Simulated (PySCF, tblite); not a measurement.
**C11H17N2+, a complex of two parts: infrared bands, NMR shifts and interaction energy**

Wanted: the infrared bands, NMR shifts and interaction energy for `N#Cc1ccccc1` with `C[N+](C)(C)C`.

Computed with tblite 0.8.0 and PySCF 2.14.0; each step states its level. No surroundings beyond the atoms listed, unless a continuum is named. Atoms count from 0, parts from 1.

## 1. Starting point

30 atoms, charge 1, multiplicity 1; geometry: rigid parts in contact. Parts: 1 = atoms 0–12, `N#Cc1ccccc1`, charge 0; 2 = atoms 13–29, `C[N+](C)(C)C`, charge 1.

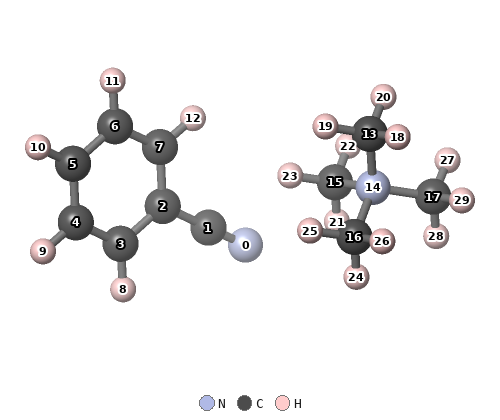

The starting geometry (nitrogen light blue, carbon dark grey, hydrogen pink), atoms numbered.

## 2. Bringing the parts together with GFN2-xTB

Job settings and geometry (Å):

```
{"job": {"kind": "dock", "xc": "GFN2-xTB", "basis": "xTB"}, "charge": 1, "multiplicity": 1, "parts": [{"atoms": "0-12", "charge": 0, "multiplicity": 1}, {"atoms": "13-29", "charge": 1, "multiplicity": 1}]}
N      3.574966    -0.454270    -0.293033
C      2.441606    -0.310962    -0.197286
C      1.043117    -0.132916    -0.081872
C      0.189596    -1.227210    -0.225088
C     -1.175939    -1.045662    -0.116475
C     -1.693620     0.215695     0.134921
C     -0.845212     1.302799     0.279059
C      0.522424     1.136414     0.171659
H      0.604305    -2.205461    -0.419342
H     -1.839969    -1.889847    -0.228568
H     -2.761700     0.351812     0.218790
H     -1.252492     2.283451     0.475394
H      1.192916     1.976155     0.281839
C      3.553390     2.047902     4.228732
N      4.316033     0.976879     3.562380
C      4.174109     1.108383     2.101142
C      3.796656    -0.334463     3.990891
C      5.739892     1.085479     3.928164
H      3.647219     1.962198     5.309909
H      2.499165     1.980751     3.965585
H      3.926687     3.023839     3.923335
H      4.733847     0.323464     1.595467
H      4.552669     2.073946     1.770187
H      3.127006     1.028928     1.814340
H      4.347890    -1.137387     3.504211
H      2.743975    -0.427611     3.729130
H      3.897693    -0.446525     5.069135
H      6.137952     2.049422     3.615446
H      6.314921     0.297953     3.443896
H      5.861917     0.992342     5.005977
```

Level: GFN2-xTB search for minima from random contacts, gas phase.

The run is started by

```console
> OMP_NUM_THREADS=1 python cluster_run.py task.json out
```

One launch serves the whole session: the jobs run in the order shown.

The program printed:

```text
step      E/eV     max force
  0   -1023.27857    0.477
  1   -1023.27858    0.867
  2   -1023.28283    0.207
  3   -1023.28532    0.240
  4   -1023.28770    0.220
  5   -1023.28863    0.083
  6   -1023.28959    0.104
  7   -1023.29096    0.221
  8   -1023.29236    0.205
  9   -1023.29376    0.093
 10   -1023.29535    0.100
 11   -1023.29735    0.205
 12   -1023.29952    0.221
 13   -1023.30161    0.133
 14   -1023.30377    0.105
 15   -1023.30624    0.169
 16   -1023.30855    0.185
 17   -1023.31014    0.104
 18   -1023.31127    0.088
 19   -1023.31260    0.139
 20   -1023.31465    0.230
 21   -1023.31761    0.239
 22   -1023.32091    0.134
 23   -1023.32350    0.096
 24   -1023.32515    0.148
 25   -1023.32625    0.138
 26   -1023.32699    0.074
 27   -1023.32756    0.041
 28   -1023.32808    0.069
 29   -1023.32854    0.090
 30   -1023.32894    0.077
 31   -1023.32939    0.056
 32   -1023.33013    0.071
 33   -1023.33136    0.153
 34   -1023.33317    0.220
 35   -1023.33528    0.216
 36   -1023.33743    0.132
 37   -1023.33964    0.083
 38   -1023.34217    0.137
 39   -1023.34494    0.175
 40   -1023.34737    0.138
 41   -1023.34953    0.103
 42   -1023.35241    0.128
 43   -1023.35683    0.166
 44   -1023.36133    0.642
 45   -1023.36663    0.205
 46   -1023.37210    0.156
 47   -1023.38213    0.193
 48   -1023.38799    0.208
 49   -1023.39746    0.214
 50   -1023.40584    0.302
 51   -1023.41381    0.260
 52   -1023.42564    0.250
 53   -1023.43800    0.292
 54   -1023.44999    0.205
 55   -1023.45329    0.366
 56   -1023.46153    0.169
 57   -1023.46650    0.147
 58   -1023.47242    0.147
 59   -1023.47555    0.225
 60   -1023.47752    0.113
 61   -1023.47980    0.098
 62   -1023.48196    0.111
 63   -1023.48360    0.110
 64   -1023.48569    0.101
 65   -1023.48792    0.103
 66   -1023.49013    0.102
 67   -1023.49208    0.106
 68   -1023.49428    0.122
 69   -1023.49664    0.120
 70   -1023.49909    0.095
 71   -1023.50131    0.112
 72   -1023.50350    0.092
 73   -1023.50567    0.108
 74   -1023.50769    0.139
 75   -1023.50926    0.101
 76   -1023.51049    0.098
 77   -1023.51162    0.114
 78   -1023.51294    0.107
 79   -1023.51452    0.120
 80   -1023.51614    0.138
 81   -1023.51749    0.075
 82   -1023.51838    0.066
 83   -1023.51899    0.047
 84   -1023.51953    0.050
 85   -1023.52010    0.060
 86   -1023.52073    0.064
 87   -1023.52148    0.057
 88   -1023.52247    0.067
 89   -1023.52389    0.086
 90   -1023.52579    0.105
 91   -1023.52796    0.102
 92   -1023.53019    0.110
 93   -1023.53241    0.101
 94   -1023.53475    0.099
 95   -1023.53730    0.113
 96   -1023.53952    0.150
 97   -1023.54246    0.120
 98   -1023.54552    0.109
 99   -1023.54949    0.111
100   -1023.55234    0.124
101   -1023.55753    0.162
102   -1023.56311    0.169
103   -1023.56780    0.143
104   -1023.56962    0.206
105   -1023.57192    0.211
106   -1023.57608    0.109
107   -1023.57814    0.087
108   -1023.58233    0.097
109   -1023.58439    0.177
110   -1023.58692    0.095
111   -1023.58943    0.097
112   -1023.59241    0.128
113   -1023.59565    0.137
114   -1023.59923    0.162
115   -1023.60283    0.149
116   -1023.60640    0.153
117   -1023.60918    0.167
118   -1023.61155    0.135
119   -1023.61379    0.098
120   -1023.61654    0.104
121   -1023.61924    0.111
122   -1023.62209    0.111
123   -1023.62462    0.088
124   -1023.62745    0.096
125   -1023.63047    0.126
126   -1023.63350    0.097
127   -1023.63616    0.170
128   -1023.63919    0.134
129   -1023.64274    0.139
130   -1023.64605    0.122
131   -1023.64973    0.219
132   -1023.65295    0.110
133   -1023.65538    0.101
134   -1023.65708    0.087
135   -1023.65807    0.249
136   -1023.65913    0.127
137   -1023.66033    0.052
138   -1023.66106    0.052
139   -1023.66172    0.050
140   -1023.66238    0.053
141   -1023.66322    0.057
142   -1023.66416    0.067
143   -1023.66526    0.087
144   -1023.66668    0.082
145   -1023.66844    0.084
146   -1023.67034    0.070
147   -1023.67174    0.113
148   -1023.67239    0.141
149   -1023.67368    0.062
150   -1023.67473    0.075
151   -1023.67595    0.117
152   -1023.67721    0.084
153   -1023.67850    0.084
154   -1023.68002    0.100
155   -1023.68208    0.082
156   -1023.68486    0.174
157   -1023.68732    0.143
158   -1023.68812    0.144
159   -1023.69039    0.099
160   -1023.69147    0.056
161   -1023.69306    0.067
162   -1023.69451    0.083
163   -1023.69594    0.076
164   -1023.69704    0.068
165   -1023.69784    0.082
166   -1023.69844    0.076
167   -1023.69912    0.069
168   -1023.70011    0.077
169   -1023.70177    0.092
170   -1023.70303    0.105
171   -1023.70436    0.069
172   -1023.70539    0.067
173   -1023.70635    0.078
174   -1023.70735    0.082
175   -1023.70830    0.059
176   -1023.70904    0.049
177   -1023.70963    0.077
178   -1023.71016    0.072
179   -1023.71067    0.043
180   -1023.71116    0.046
181   -1023.71164    0.064
182   -1023.71216    0.089
183   -1023.71279    0.086
184   -1023.71356    0.078
185   -1023.71446    0.064
186   -1023.71555    0.081
187   -1023.71704    0.101
188   -1023.71827    0.108
189   -1023.72006    0.130
190   -1023.72206    0.119
191   -1023.72429    0.180
192   -1023.72630    0.166
193   -1023.72789    0.109
194   -1023.72877    0.091
195   -1023.73024    0.073
196   -1023.73146    0.062
197   -1023.73289    0.067
198   -1023.73413    0.073
199   -1023.73550    0.073
200   -1023.73711    0.104
201   -1023.73711    0.104
202   -1023.75484    0.097
203   -1023.76656    0.179
204   -1023.77526    0.308
205   -1023.78342    0.196
206   -1023.78919    0.199
207   -1023.79414    0.295
208   -1023.79769    0.219
209   -1023.78455    0.604
210   -1023.80295    0.202
211   -1023.78874    1.523
212   -1023.80418    0.265
213   -1023.79736    0.230
214   -1023.80520    0.139
215   -1023.79484    0.328
216   -1023.80691    0.094
217   -1023.79739    0.374
218   -1023.80737    0.118
219   -1023.78882    0.516
220   -1023.80852    0.058
221   -1023.80644    0.175
222   -1023.80921    0.028
223   -1023.80922    0.067
224   -1023.80981    0.032
225   -1023.80960    0.090
226   -1023.81060    0.035
227   -1023.81078    0.046
228   -1023.81094    0.019
229   -1023.81098    0.037
230   -1023.81101    0.011

distinct minima (kcal/mol above the one taken): 0.00
binding energy -17.182 kcal/mol
```

Run time: 10 s. Hardware: 1 thread of Arm Neoverse V2, shared host.

The steps of the relaxation:

| step | energy from step 0 (eV) | largest force (eV/Å) |
| --- | --- | --- |
| 0 | 0.0000 | 0.4767 |
| 9 | -0.0152 | 0.0925 |
| 18 | -0.0327 | 0.0882 |
| 27 | -0.0490 | 0.0404 |
| 36 | -0.0589 | 0.1314 |
| 45 | -0.0881 | 0.2051 |
| 54 | -0.1714 | 0.2047 |
| 63 | -0.2050 | 0.1097 |
| 72 | -0.2249 | 0.0922 |
| 81 | -0.2389 | 0.0751 |
| 90 | -0.2472 | 0.1045 |
| 99 | -0.2709 | 0.1112 |
| 108 | -0.3038 | 0.0972 |
| 117 | -0.3306 | 0.1672 |
| 126 | -0.3549 | 0.0969 |
| 135 | -0.3795 | 0.2492 |
| 144 | -0.3881 | 0.0821 |
| 153 | -0.3999 | 0.0839 |
| 162 | -0.4159 | 0.0827 |
| 171 | -0.4258 | 0.0691 |
| 180 | -0.4326 | 0.0459 |
| 189 | -0.4415 | 0.1297 |
| 198 | -0.4556 | 0.0725 |
| 207 | -0.5156 | 0.2951 |
| 216 | -0.5283 | 0.0941 |
| 225 | -0.5310 | 0.0895 |
| 230 | -0.5324 | 0.0108 |

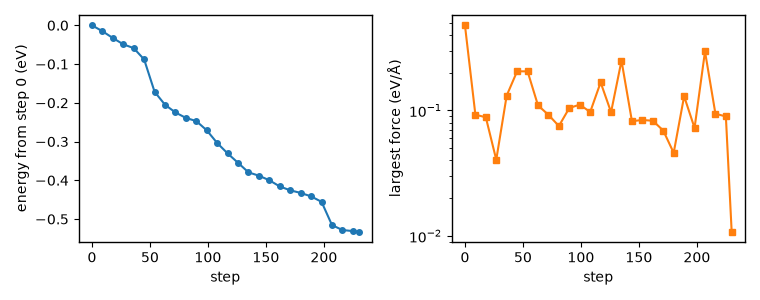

Energy and largest force along the relaxation.

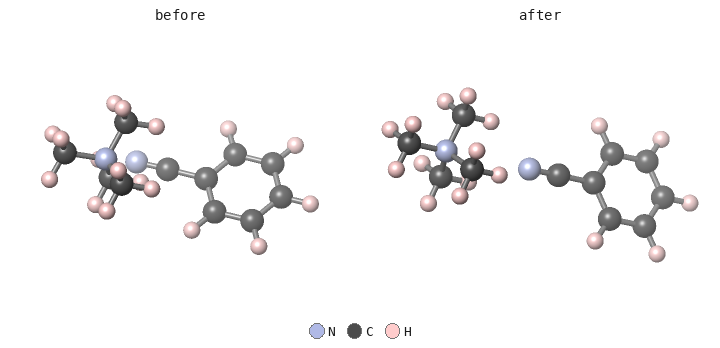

Before and after, at one scale.

Close pairs (by a distance rule), those that changed most:

| bond | before (Å) | after (Å) | change (Å) |
| --- | --- | --- | --- |
| C1–C2 | 1.414 | 1.402 | -0.012 |
| N0–C1 | 1.146 | 1.151 | +0.005 |
| C2–C3 | 1.395 | 1.398 | +0.003 |
| C2–C7 | 1.395 | 1.398 | +0.003 |
| N14–C17 | 1.474 | 1.471 | -0.003 |
| C15–H23 | 1.089 | 1.090 | +0.001 |
| C13–H19 | 1.089 | 1.090 | +0.001 |
| C16–H25 | 1.089 | 1.090 | +0.001 |

Contacts between the parts in the structure taken on (a selection, picked against the atoms' radii; other short pairs can be missing):

| atoms | distance (Å) | kind (by distance and angle) | angle (°) |
| --- | --- | --- | --- |
| H23···N0 | 2.20 | weak hydrogen bond | 143 |
| H19···N0 | 2.21 | weak hydrogen bond | 143 |
| H25···N0 | 2.21 | weak hydrogen bond | 143 |

## 3. Infrared spectrum: GFN2-xTB

Job settings and geometry (Å):

```
{"job": {"kind": "ir", "xc": "GFN2-xTB", "basis": "xTB"}, "charge": 1, "multiplicity": 1, "parts": [{"atoms": "0-12", "charge": 0, "multiplicity": 1}, {"atoms": "13-29", "charge": 1, "multiplicity": 1}]}
N      2.176054     0.524340     1.858069
C      1.187737     0.392002     1.283338
C     -0.015292     0.229357     0.581338
C     -0.452879    -1.054823     0.243564
C     -1.637568    -1.205835    -0.449405
C     -2.384567    -0.092305    -0.805574
C     -1.949723     1.181642    -0.469693
C     -0.767529     1.352016     0.223011
H      0.136497    -1.914852     0.525693
H     -1.980240    -2.194416    -0.712984
H     -3.309503    -0.217837    -1.347115
H     -2.534528     2.044303    -0.748990
H     -0.419683     2.339232     0.489301
C      3.959294     1.669915     4.182679
N      5.029110     0.896898     3.528738
C      5.186936     1.374651     2.144177
C      4.644604    -0.524797     3.503492
C      6.292188     1.063194     4.264939
H      3.813847     1.324227     5.203947
H      3.032102     1.536953     3.625454
H      4.215302     2.727336     4.202441
H      5.966006     0.810153     1.636373
H      5.455483     2.428964     2.136767
H      4.245210     1.242108     1.611826
H      5.412622    -1.115042     3.007804
H      3.706237    -0.630105     2.959183
H      4.512959    -0.898545     4.516933
H      6.582201     2.112411     4.284897
H      7.085636     0.491908     3.786363
H      6.180632     0.713274     5.289812
```

Method: GFN2-xTB harmonic vibrations, gas phase.

The program printed:

```text
mode    cm-1     km/mol
  1      -1.7      0.00
  2      25.0      2.59
  3      26.1      3.11
  4      77.7      1.71
  5      79.8      2.47
  6      88.7     18.00
  7     144.0      6.02
  8     159.9      9.93
  9     191.7      0.00
 10     278.8      0.00
 11     307.1      0.05
 12     307.6      0.03
 13     352.9      4.36
 14     356.9      0.07
 15     357.4      0.02
 16     358.6      0.00
 17     448.8      0.02
 18     458.9      0.11
 19     459.0      0.12
 20     470.7     18.58
 21     537.4      4.81
 22     541.4     17.14
 23     595.9      1.17
 24     654.0      6.90
 25     753.6     22.40
 26     775.7      1.53
 27     795.0      1.21
 28     867.3      0.00
 29     908.0      0.01
 30     930.0      0.00
 31     938.9      0.07
 32     984.4      3.34
 33     993.1     13.25
 34     993.3     12.49
 35    1000.1     36.74
 36    1027.6      0.89
 37    1027.9      0.78
 38    1028.6      0.05
 39    1076.5      0.00
 40    1117.0      1.17
 41    1129.8      0.36
 42    1129.9      0.44
 43    1179.9      0.01
 44    1187.8      5.01
 45    1242.0     20.82
 46    1270.6      0.58
 47    1276.4      0.84
 48    1276.5      0.73
 49    1283.2     18.91
 50    1320.0      2.15
 51    1404.8     29.98
 52    1405.1     27.62
 53    1414.8      2.89
 54    1420.3      3.86
 55    1436.8     20.07
 56    1438.6      0.01
 57    1443.7      0.92
 58    1443.8      0.95
 59    1459.0      0.07
 60    1459.0      0.13
 61    1460.6      6.10
 62    1476.4     46.80
 63    1476.6     48.88
 64    1477.1     20.09
 65    1566.7      0.02
 66    1585.3     33.57
 67    2359.4    598.61
 68    3024.6      2.28
 69    3025.1      2.43
 70    3035.9    128.95
 71    3043.4      0.17
 72    3044.2      0.21
 73    3047.7      0.13
 74    3050.0      0.02
 75    3051.2      1.13
 76    3051.7      0.51
 77    3053.1      0.15
 78    3056.6     10.98
 79    3057.7     11.35
 80    3087.7     10.65
 81    3088.5      6.18
 82    3097.1      2.67
 83    3104.2     31.09
 84    3110.1     12.99
```

Wall time 2.5 s (1 thread of Arm Neoverse V2, shared host); peak memory 0.18 GiB.

The strongest bands and the atoms that carry them:

| cm⁻¹ | km/mol | atoms |
| --- | --- | --- |
| 1000 | 36.7 | C17 22 %, N14 21 % |
| 1476 | 46.8 | H29 20 %, H23 16 %, H28 14 % |
| 1477 | 48.9 | H27 20 %, H25 16 %, H28 14 % |
| 1585 | 33.6 | C4 22 %, C6 22 %, C7 20 %, C3 20 % |
| 2359 | 598.6 | C1 61 %, N0 38 % |
| 3036 | 128.9 | H25 32 %, H19 28 %, H23 27 % |

Strongest bands of the parts alone (cm⁻¹, km/mol): part 1: 2378 (214), 3089 (30), 3094 (69); part 2: 1476 (52), 1476 (52), 1476 (52).

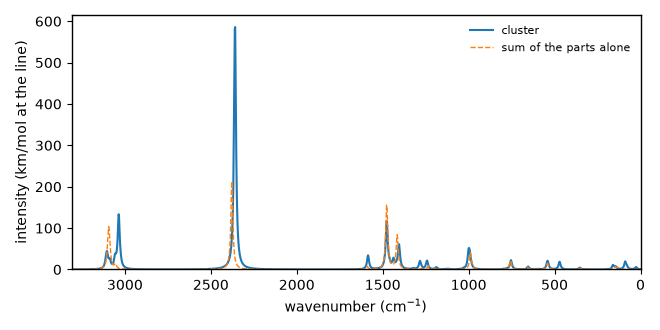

Infrared spectrum, unscaled, lines 14 cm⁻¹ wide, with the parts alone dashed.

On forming the cluster at 298.15 K and 1 atm (harmonic, kcal/mol): zero-point energy +0.68, all enthalpy terms beyond the electronic energy +0.73, −TΔS +10.37. 1 imaginary mode is left out of these sums, so they are rough.

[end of part 1 of 4]
